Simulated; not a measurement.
# WTe2/WTe2/WTe2 (multilayer of trigonal-prismatic sheets): the gap up the ladder of methods

Wanted: a ladder of band gaps for WTe2/WTe2/WTe2 (multilayer of trigonal-prismatic sheets), cheapest first.

Main program and level: unnamed code; density functionals, hybrids and G0W0, plane waves, PAW.

## 1. The structure

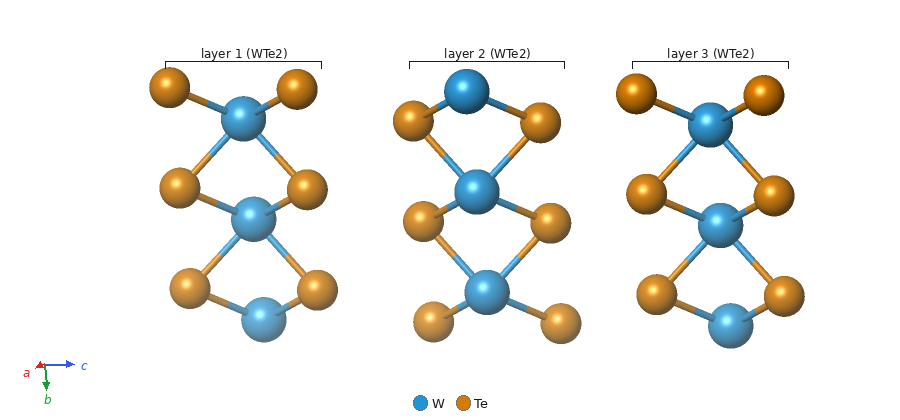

The cell as given, from the side, with the c axis across the page (tungsten blue, tellurium orange). 1×3×1 cells are drawn.

The cell holds 9 atoms: 3 W and 6 Te. Its edges and angles: a = 3.441 Å, b = 3.441 Å, c = 57.300 Å, α = 90.0°, β = 90.0°, γ = 120.0°. Regions: layer 1 (WTe2), 3 atoms (1 W and 2 Te); layer 2 (WTe2), 3 atoms (1 W and 2 Te); layer 3 (WTe2), 3 atoms (1 W and 2 Te). Vacuum lies along c.

The structure was relaxed with PBEsol-D3(BJ). The runs that relaxed it are not among those shown. Spin-orbit coupling is left out unless a step names it. The default PAW set here is soft_2. Its files were made with PBE. The Coulomb interaction is cut off across the vacuum.

## 2. PBEsol on the 6×6×1 mesh

The cheap functional maps the bands first; the places of the edges decide which points the dearer methods must see.

This step: DFT, PBEsol, plane waves, PAW.

File input.yaml:

```yaml
crystal:
  lattice:
    - [3.4405640781, 0.0, 0.0]
    - [-1.720282039, 2.979615895, 0.0]
    - [0.0, 0.0, 57.3]
  atoms:
    - { symbol: W, position: [0.3333333333, 0.6666666667, 0.3832128411] }
    - { symbol: Te, position: [0.6666666667, 0.3333333333, 0.4151189316] }
    - { symbol: Te, position: [0.6666666667, 0.3333333333, 0.3513639983] }
    - { symbol: W, position: [0.6666666667, 0.3333333333, 0.5] }
    - { symbol: Te, position: [0.3333333333, 0.6666666667, 0.5318395953] }
    - { symbol: Te, position: [0.3333333333, 0.6666666667, 0.4681604047] }
    - { symbol: W, position: [0.3333333333, 0.6666666667, 0.6167871589] }
    - { symbol: Te, position: [0.6666666667, 0.3333333333, 0.6486360017] }
    - { symbol: Te, position: [0.6666666667, 0.3333333333, 0.5848810684] }
  periodic: [true, true, false]
kpoints:
  mp_grid: { grid: [6, 6, 1] }
  band_path:
    path:
      - [0, 0, 0]
      - [0.5, 0, 0]
      - [0.3333333333333, 0.3333333333333, 0]
      - [0, 0, 0]
    npoints: 10
hamiltonian:
  xc: pbesol
scf:
  occupations: { method: fermi_dirac, width: 0.02 }
  n_extra_bands: 7
output:
  eigenvalues: true
  write_density: true
  write_potential: true
  elf: true
  volumetric_format: npy
```

On the command line:

```
> dft run input.yaml --threads 3 --pin off --max-ram 92160MiB --backend cuda --events-out ev --progress --plain --runs-dir out --devices 1 --max-vram 13GiB
```

Numbers of over 12 decimals in the logs are rounded to 6 here.

The log of the run:

```text
scf.n_extra_bands = 7 over 69 filled bands (N_el = 138.0): the run solves 76 bands
GPUs: using 1 of 1 available (devices: 1).
Engine: dft, x86_64-unknown-linux-gnu
Pseudopotentials: kind: paw
Pseudopotential: W, paw, valence charge 14, recommended cutoff 420 eV (normal), W.paw
Pseudopotential: Te, paw, valence charge 16, recommended cutoff 420 eV (normal), Te.paw
Functional definition: PBEsol
  exchange = pbesol_x
  correlation = pbesol_c
device memory: the entry about to start is reckoned to put 6.7 GiB on a device that reports 50.7 GiB free (of which the cap on the GPU budget leaves the run 13.0 GiB)
GPU FFT provider: cuFFT
GPU libraries: cuBLAS 13.8.2, cuFFT 12.4.0, cuSOLVER 12.3.4
Crystal: 9 atoms, lattice volume = 587.414 Å³
Basis set: ecut = 420 eV, 11435 PW (Γ)
Bands: 76, of which v1, the nominal top of the filled ones, is band 69 counted from 1 (68 counted from 0)
Symmetry: 12 space group operations
Space group: P-6m2 (ITA 187), of the structure as read, at distance tolerance 8.4e-5 Å
k-points: 7 of 36 (time reversal used)
Non-local potential: W, projectors of the file, l = 0: 3, l = 1: 2, l = 2: 2, l = 3: 1
Non-local potential: Te, projectors of the file, l = 0: 2, l = 1: 2, l = 2: 2, l = 3: 2
PAW form: soft (Blöchl's): semilocal exchange-correlation on the pseudo side does not see the compensation charge
PAW frozen core: W, regenerated for the run's functional, and the local potential with it (the file was generated under x = pbe(κ = 0.804, μ = 0.219515), c = pbe(β = 0.066725))
PAW frozen core: Te, regenerated for the run's functional, and the local potential with it (the file was generated under x = pbe(κ = 0.804, μ = 0.219515), c = pbe(β = 0.066725))
PAW one-centre angular grid: W, 590 points (default); XC on 64 Gauss nodes
PAW one-centre angular grid: Te, 590 points (default); XC on 64 Gauss nodes
Initial density: superposition of atomic densities (neutral atoms: chi_scale 0, normalization atom), corrected by the library's trained network
Initial wavefunctions: pseudopotential atomic-orbital guess
GPU buffer pool allocated for 221184 grid points (all kernels)
GPU transforms: local potential and band sums: pruned to the plane-wave sphere, on 24×24×384
Functional: x = pbesol(κ = 0.804, μ = 0.123457), c = pbesol(β = 0.046)
SCF iter   1: F=—  HF=-72179.351382 eV  |F-HF|=—  |Δ(HF+E_count)|=         —  Δρ=2.93e-3  dr2=7.16e-2  ethr=1.77e-3  ⟨swp⟩=12.1  Hψ=3167  notcnv=0
preconditioner: auto → Resta (q_TF=auto, 2.143 Å⁻¹)  ε∞=3.7  [insulator: Δε(μ)=0.787 eV  Ē_g=6.860 eV  σ=0.020 eV  W_gap=1.00  n_scr=80 (ndim 8)  ℏωp=11.3 eV  f_vac=0.636  D(μ)=0.00/eV (n_scr^D=0)  ε∞_Penn≈3.7  vacuum switching on, ρ_ref=3.4e-3 e/Å³]
SCF iter   2: F=—  HF=-72179.352646 eV  |F-HF|=—  |Δ(HF+E_count)|=   1.26e-3  Δρ=1.70e-3  dr2=8.01e-2  ethr=5.19e-5  ⟨swp⟩=4.9  Hψ=1361  notcnv=0  defer=10
SCF iter   3: F=—  HF=-72179.351298 eV  |F-HF|=—  |Δ(HF+E_count)|=   1.35e-3  Δρ=1.13e-3  dr2=1.65e-2  ethr=5.19e-5  ⟨swp⟩=4.9  Hψ=828  notcnv=0  defer=10
SCF iter   4: F=—  HF=-72179.351576 eV  |F-HF|=—  |Δ(HF+E_count)|=   2.77e-4  Δρ=4.65e-4  dr2=3.47e-3  ethr=1.20e-5  ⟨swp⟩=3.1  Hψ=828  notcnv=0  defer=10
SCF iter   5: F=—  HF=-72179.351811 eV  |F-HF|=—  |Δ(HF+E_count)|=   2.35e-4  Δρ=1.54e-4  dr2=4.49e-4  ethr=2.51e-6  ⟨swp⟩=3.0  Hψ=832  notcnv=0  defer=10
SCF iter   6: F=—  HF=-72179.352440 eV  |F-HF|=—  |Δ(HF+E_count)|=   6.29e-4  Δρ=4.21e-5  dr2=3.28e-5  ethr=3.26e-7  ⟨swp⟩=3.0  Hψ=835  notcnv=0  defer=10
SCF iter   7: F=—  HF=-72179.352816 eV  |F-HF|=—  |Δ(HF+E_count)|=   3.77e-4  Δρ=2.94e-5  dr2=2.08e-5  ethr=2.38e-8  ⟨swp⟩=3.9  Hψ=1041  notcnv=0  defer=10
SCF iter   8: F=—  HF=-72179.352817 eV  |F-HF|=—  |Δ(HF+E_count)|=   1.10e-6  Δρ=1.56e-5  dr2=3.03e-6  ethr=1.50e-8  ⟨swp⟩=2.9  Hψ=808  notcnv=0  defer=10
SCF iter   9: F=—  HF=-72179.352819 eV  |F-HF|=—  |Δ(HF+E_count)|=   1.21e-6  Δρ=4.65e-6  dr2=2.62e-7  ethr=2.20e-9  ⟨swp⟩=3.0  Hψ=895  notcnv=0  defer=10
SCF iter  10: F=-72179.352819 eV  HF=-72179.352819 eV  |F-HF|=1.72e-8  |Δ(HF+E_count)|=   1.51e-7  Δρ=1.47e-6  dr2=3.76e-8  ethr=7.25e-11  ⟨swp⟩=15.1  Hψ=2238  notcnv=0
SCF 1 converged in 10 iterations: F = -72179.352819 eV  dr2 = 3.76e-8
[...]
device memory: the entry about to start is reckoned to put 4.9 GiB on a device that reports 59.4 GiB free (of which the cap on the GPU budget leaves the run 13.0 GiB)
NSCF: frozen V_eff on 31 k-points
WARN: The output density's exchange-correlation potential varies sharply where the density is thin. Do not read a vacuum level from v_tot or v_xc, or from such a field of the output density. On a cell that repeats whose density bears no net charge and no dipole along the vacuum's axis use v_es (v_loc + v_h of the components); under efield.dipole_correction with no amplitude use v_es + v_field, which holds any externa [...]
SCF converged after 10 iterations
Free energy (F): -72179.352819 eV
Harris-Foulkes:  -72179.352819 eV  (|F-HF|=1.72e-8)
Internal energy: -72179.352819 eV  (E = F + TS)
E sigma→0 (E₀):  -72179.352819 eV
Fermi energy:    -4.122822 eV
--- Per-component energies (eV) ---
  E_band       = -4224.065774
  E_kinetic    = 2452.671393
  E_local      = -1313165.838159  (includes V_loc(G=0)·N_el)
  E_nonlocal   = -1832.032942
  E_hartree    = 656170.180222
  E_xc         = -1542.413368
  E_vxc        = -1349.761406  (∫ρ·V_xc dr)
  E_paw        = -52820.973612  (= ΣΔE_a)
  E_vpaw       = -2669.488344  (= ΣTr[D̂ρ^β])
  E_aug_tail   = -0.001314  (compensation charges beyond the density's cutoff)
  E_ewald      = 638556.140693
  E_core_change = 2.914268  (= ΣΔE_core)
  E_smearing   = -0.000000  (= −TS)
  E_closure    = -0.000000  (closes the sum)
  Σ components = -72179.352819   (vs F -72179.352819, Δ=0.00e0)
--- Band table (eV; the first three rows and the last of 7) ---
  k-point 0: bands = [... 65 lower, -5.4317, -5.4317, -4.6018, -4.5168, -1.4399 (-1.4399°), -1.4399 (-1.4399°), -1.3866, -1.3866, ... 3 higher]
  k-point 1: bands = [... 65 lower, -5.6364, -5.6108, -5.0764, -4.9816, -2.6034, -2.4963, -2.3328, -2.1449, ... 3 higher]
  k-point 2: bands = [... 65 lower, -5.8769, -5.4491, -5.3137, -5.2237, -3.2019, -2.9996, -2.7450, -2.7407, ... 3 higher]
  k-point 6: bands = [... 65 lower, -6.6042, -4.9592, -4.7834, -4.5813, -3.3909, -3.3309, -3.3190, -3.3181, ... 3 higher]
  ° read free of the cell's end (the report's vacuum.weakly_bound_levels)
```

The job ended after 8.5 s (1 × NVIDIA H100 80GB HBM3 (shared by 6 runs) with 3 threads of AMD EPYC 7R13 (Zen 3), shared host; peak memory 1.1 GiB; 10 s of CPU time).

Numbers from this step:

```
filled bands                    : 69
gap                             : 0.7238 eV
valence top at                  : Γ
conduction bottom at            : k = (0.200, 0.200, 0.000)
least direct gap                : 1.190 eV
cell height                     : 57.3 Å
thickness between outer atoms   : 17.03 Å
ionisation potential (top face) : 4.517 eV
electron affinity (top face)    : 3.793 eV
```

The gap is indirect, with the least direct gap 0.47 eV higher.

## 3. PBEsol+SOC on the 6×6×1 mesh

Spin-orbit coupling can split or shift the edges; a non-collinear run measures by how much.

This step: DFT, PBEsol with spin-orbit coupling, plane waves, PAW.

input.yaml: that of step 2 with these lines changed.

```diff
@@ -20,7 +20,7 @@
     path:
-      - [0, 0, 0]
-      - [0.5, 0, 0]
-      - [0.3333333333333, 0.3333333333333, 0]
-      - [0, 0, 0]
-    npoints: 10
+      - [0.0, 0.0, 0.0]
+      - [0.5, 0.0, 0.0]
+      - [0.3333333333, 0.3333333333, 0.0]
+      - [0.2, 0.2, 0.0]
+    npoints: 1
 hamiltonian:
@@ -29,8 +29,7 @@
   occupations: { method: fermi_dirac, width: 0.02 }
-  n_extra_bands: 7
+  n_extra_bands: 14
+magnetization:
+  noncollinear: true
+  spin_orbit: true
 output:
   eigenvalues: true
-  write_density: true
-  write_potential: true
-  elf: true
-  volumetric_format: npy
```

The log of the run:

```text
[...]
GPUs: using 1 of 1 available (devices: 1).
[...]
non-collinear run that drives no moment, with spin-orbit: no starting moment large enough to seed its density (crystal.atoms[].spin), no starting occupations that ask for one, no magnetisation constraint and no magnetic field, so the semilocal B_xc is pinned to zero
[...]
GPU FFT provider: cuFFT
GPU libraries: cuBLAS 13.8.2, cuFFT 12.4.0, cuSOLVER 12.3.4
Crystal: 9 atoms, lattice volume = 587.414 Å³
Basis set: ecut = 420 eV, 11435 PW (Γ)
Bands: 152, of which v1, the nominal top of the filled ones, is band 138 counted from 1 (137 counted from 0)
Symmetry: 12 space group operations + 12 with time reversal
[...]
k-points: 7 of 36 (time reversal used)
Projection manifold: j_resolved (fully-relativistic pseudo-atomic orbitals)
[...]
GPU buffer pool allocated for 221184 grid points (all kernels)
[...]
site 6: m = (+0.0000, +0.0000, +0.0000) μB, |m| = 0.0000 μB  (R = 1.11 Å)
  site 7: m = (+0.0000, +0.0000, +0.0000) μB, |m| = 0.0000 μB  (R = 1.11 Å)
  site 8: m = (+0.0000, +0.0000, +0.0000) μB, |m| = 0.0000 μB  (R = 1.11 Å)
Free energy (F): -72267.594878 eV
[...]
Internal energy: -72267.594878 eV  (E = F + TS)
E sigma→0 (E₀):  -72267.594878 eV
Fermi energy:    -4.037151 eV
[...]
--- Band table (eV; the first three rows and the last of 7) ---
  k-point 0: bands = [... 134 lower, -4.5403, -4.5403, -4.3911, -4.3911, -1.7898 (-1.7898°), -1.7898 (-1.7898°), -1.7182 (-1.7182°), -1.7182 (-1.7182°), ... 10 higher]
  k-point 1: bands = [... 134 lower, -4.9762, -4.9762, -4.9255, -4.9255, -2.5915, -2.5915, -2.4656, -2.4656, ... 10 higher]
  k-point 2: bands = [... 134 lower, -5.2361, -5.2361, -5.1472, -5.1472, -3.1718, -3.1718, -2.9784, -2.9784, ... 10 higher]
  k-point 6: bands = [... 134 lower, -4.9668, -4.5430, -4.4805, -4.4117, -3.5349, -3.5160, -3.3960, -3.3141, ... 10 higher]
  ° read free of the cell's end (the report's vacuum.weakly_bound_levels)
[key lines of the parts left out:]
SCF converged after 13 iterations
Magnetization: |M| = 0.0000 μB,  M = (+0.0000, +0.0000, +0.0000) μB
```

The job ended after 16 s (1 × NVIDIA H100 80GB HBM3 (shared by 6 runs) with 3 threads; peak memory 1.3 GiB; 12 s of CPU time).

This step gave:

```yaml
gap: 0.6055 eV
valence_top_at: Γ
conduction_bottom_at: k = (0.200, 0.200, 0.000)
least_direct_gap: 0.8768 eV
cell_height: 57.3 Å
thickness_between_outer_atoms: 17.03 Å
ionisation_potential_top_face: 4.391 eV
electron_affinity_top_face: 3.786 eV
```

The gap stands −0.12 eV against PBEsol.

## 4. HSE06 on the 6×6×1 mesh

HSE06 mixes in a quarter of exact exchange at short range. Exchange couples all pairs of k points, which makes a full band path dear, so levels are read on the mesh and at chosen points.

This step: DFT, HSE06, plane waves, PAW.

input.yaml: that of step 3 with these lines changed.

```diff
@@ -26,10 +26,11 @@
 hamiltonian:
-  xc: pbesol
+  xc: hse06
 scf:
-  occupations: { method: fermi_dirac, width: 0.02 }
-  n_extra_bands: 14
-magnetization:
-  noncollinear: true
-  spin_orbit: true
+  occupations: { method: fixed }
+  n_extra_bands: 7
 output:
   eigenvalues: true
+  write_density: true
+  write_potential: true
+  elf: true
+  volumetric_format: npy
```

The log of the run:

```text
[...]
GPUs: using 1 of 1 available (devices: 1).
[...]
davidson cushion auto → on  (no smearing: the cushion is to keep the highest requested band from converging to the state above it; pin scf.eigensolver.cushion to override)
[...]
GPU FFT provider: cuFFT
GPU libraries: cuBLAS 13.8.2, cuFFT 12.4.0, cuSOLVER 12.3.4
Crystal: 9 atoms, lattice volume = 587.414 Å³
Basis set: ecut = 420 eV, 11435 PW (Γ)
[...]
k-point 0: bands = [... 65 lower, -5.7964, -5.7964, -4.8743, -4.7216, -1.0960, -1.0960, -1.0423, -1.0423, ... 3 higher]
  k-point 1: bands = [... 65 lower, -6.0393, -5.9882, -5.3633, -5.3057, -2.3051, -2.2004, -2.0300, -1.7944, ... 3 higher]
  k-point 2: bands = [... 65 lower, -6.2908, -5.8536, -5.7063, -5.6034, -2.9421, -2.7258, -2.4779, -2.4517, ... 3 higher]
  k-point 6: bands = [... 65 lower, -7.1646, -5.2001, -5.0046, -4.7867, -3.1806, -3.0885, -3.0733, -3.0720, ... 3 higher]
  the weakly bound empty levels are not read free of the cell's end (exact_exchange)
[key lines of the parts left out:]
Free energy (F): -73063.985303 eV
Fermi energy:    -4.721562 eV
```

Run time: 72 s. Hardware: 1 × NVIDIA H100 80GB HBM3 (shared by 6 runs) with 3 threads; peak memory 2.6 GiB; 1.9 min of CPU time.

Numbers from this step:

| Property | Result |
| --- | --- |
| gap | 1.097 eV |
| valence top at | Γ |
| conduction bottom at | k = (0.200, 0.200, 0.000) |
| least direct gap | 1.606 eV |
| ionisation potential (top face) | 4.721 eV |
| electron affinity (top face) | 3.624 eV |

The gap stands +0.37 eV against PBEsol.

## 5. G0W0@PBEsol, 9×9×1 mesh, 781 empty bands, screening to 70 eV

Now the one-shot GW correction: screening in the RPA, then the self-energy of the levels asked for.

This step: G0W0 on PBEsol, plane waves, PAW.

input.yaml: that of step 4 with these lines changed.

```diff
@@ -17,20 +17,13 @@
 kpoints:
-  mp_grid: { grid: [6, 6, 1] }
-  band_path:
-    path:
-      - [0.0, 0.0, 0.0]
-      - [0.5, 0.0, 0.0]
-      - [0.3333333333, 0.3333333333, 0.0]
-      - [0.2, 0.2, 0.0]
-    npoints: 1
+  mp_grid: { grid: [9, 9, 1] }
 hamiltonian:
-  xc: hse06
+  xc: pbesol
 scf:
   occupations: { method: fixed }
-  n_extra_bands: 7
-output:
-  eigenvalues: true
-  write_density: true
-  write_potential: true
-  elf: true
-  volumetric_format: npy
+  convergence: { dr2_threshold: 1.0e-10 }
+gw:
+  n_empty_bands: 781
+  ecut_chi: 70.0
+  qp_bands: [v3, c3]
+  qp_kpoints: band_edges
+  screening: { model: contour_deformation }
```

The log of the run:

```text
GPUs: using 1 of 1 available (devices: 1).
[...]
GPU FFT provider: cuFFT
GPU libraries: cuBLAS 13.8.2, cuFFT 12.4.0, cuSOLVER 12.3.4
Crystal: 9 atoms, lattice volume = 587.414 Å³
Basis set: ecut = 420 eV, 11435 PW (Γ)
Bands: 83, of which v1, the nominal top of the filled ones, is band 69 counted from 1 (68 counted from 0)
Symmetry: 12 space group operations
[...]
k-points: 12 of 81 (time reversal used)
[...]
3    68     -5.3157   -17.8615     1.1270   -16.7022  0.7447    -5.3480    -5.3480  root
[...]
11    69     -4.5856   -17.5869     0.1457   -17.5486  0.7379    -4.4783    -4.4781  root
    11    70     -3.3930   -12.4004    -3.3601   -16.1491  0.7579    -3.0014    -3.0044  root
    11    71     -3.3347   -15.0074    -3.6821   -19.1950  0.7343    -2.8233    -2.8292  root
    11    72     -3.3209   -15.0050    -3.6919   -19.2138  0.7286    -2.7974    -2.8041  root
[key lines of the parts left out:]
SCF converged after 13 iterations
Free energy (F): -72179.359290 eV
Fermi energy:    -4.518360 eV
```

It took 3.4 min on 1 × NVIDIA H100 80GB HBM3 (shared by 6 runs) with 3 threads; peak memory 4.8 GiB; 5.5 min of CPU time.

Numbers from this step:

```
bands summed                                 : 850
plane waves in the screening matrix          : 817
G0W0 gap on the mesh                         : 1.119 eV
k of the valence top                         : 0, 0, 0
k of the conduction bottom                   : 0.2222, 0.2222, 0
starting gap on the mesh                     : 0.8358 eV
least direct G0W0 gap on the computed points : 1.474 eV
```

The gap on the mesh goes from 0.84 eV to 1.12 eV, a correction of +0.28 eV. Between the two edge states, bare exchange in place of the xc potential would open the gap by 3.91 eV, and correlation takes back 3.62 eV. The start differs from the 0.72 eV found before because this mesh misses an edge.

## 6. All levels together

Times are wall times on 1 × NVIDIA H100 80GB HBM3 (shared by 6 runs) with 3 threads of AMD EPYC 7R13 (Zen 3), shared host, good to a factor of about two. G0W0 rows are gaps on the mesh, lowered by the amount that the mesh misses the start's edges, a rough step that assumes the same correction there, and left as they are where G0W0 moved an edge. Each GW time includes its own self-consistent start, and the row with a band path holds that path's cost.

| level | mesh | empty bands, cutoff | gap (eV) | least direct gap (eV) | time |
| --- | --- | --- | --- | --- | --- |
| PBEsol | 6×6×1 | - | 0.72 | 1.19 | 8.5 s |
| PBEsol+SOC | 6×6×1 | - | 0.61 | 0.88 | 16 s |
| HSE06 | 6×6×1 | - | 1.10 | 1.61 | 72 s |
| G0W0@PBEsol | 9×9×1 | 781, 70 eV | 1.01 | - | 3.4 min |

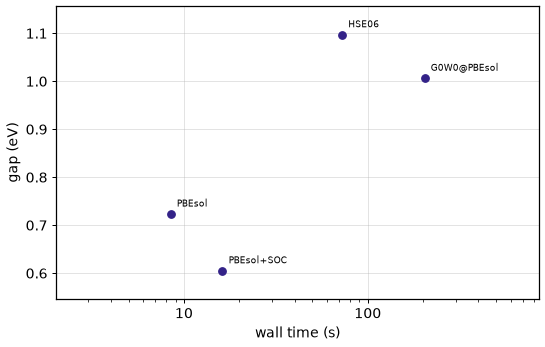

Gap against wall time for each level.

## 7. Outcome

| Item | Value |
| --- | --- |
| PBEsol | 0.72 eV |
| PBEsol+SOC | 0.61 eV |
| HSE06 | 1.10 eV |
| G0W0@PBEsol | 1.01 eV (850 bands) |
| how G0W0 is read | gap on the mesh, lowered by the amount that the mesh misses the start's edges, a rough step that assumes the same correction there |
| known limits | not at the basis limit; coarse mesh for a sheet; no spin-orbit coupling |

What this shows: The lowest rung within 0.25 eV of G0W0@PBEsol is HSE06 (1.10 eV). Of the functionals, HSE06 lies nearest G0W0@PBEsol (+0.09 eV), at 0.36 times its time. Spin-orbit coupling changes the PBEsol gap by −0.12 eV; only rows marked SOC hold it. Bands and cutoff are finite, so the gap is not at the basis limit. The miss can reach some tenths of an eV and take either sign; the mesh is an error of its own. The mesh in the plane is coarse for a sheet; gap and any exciton binding can still move on denser ones.

[Paths, hosts, dates, memory and timing lines, banners, echoed tables and standing remarks are left out of the program output.]

[Logs are printed without paths, hosts, clocks, repeated set-up lines and the standing remarks that a program may print on its own settings, such as how far it seeks lower states.]

[Runs of the session that timed out or met a known fault of the program may be left out.]

[Cells called generated may have been cut or substituted from an entry of the Crystallography Open Database or the Materials Project.]

[Hosts, paths, dates, database ids (printed as entryN), source tags and the programs' standing remarks are cut or masked in the printed files.]
